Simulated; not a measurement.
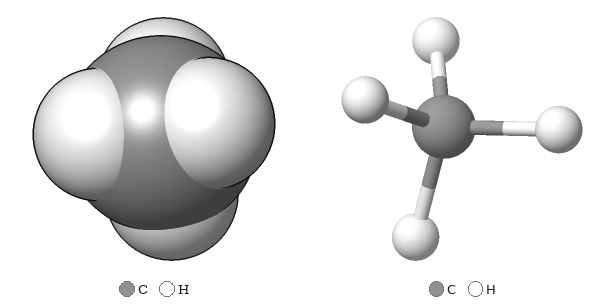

Figure made from data computed with an electronic-structure code.

Both panels show the same species.

**Which formula does it have?**

CH4, 5 atoms: 1 carbon and 4 hydrogen.

**Count the bonded pairs by element.**

4 C–H. Sticks follow a distance rule.

**How many atoms are distinct by symmetry?**

2: 1 C, 4 H.

Cost: the PBE0-D4/def2-TZVP relaxation behind this (5 atoms in its input) took 0.5 s of wall time on 8 threads of Arm Neoverse V2. The host was shared with other jobs. The program was a development build.
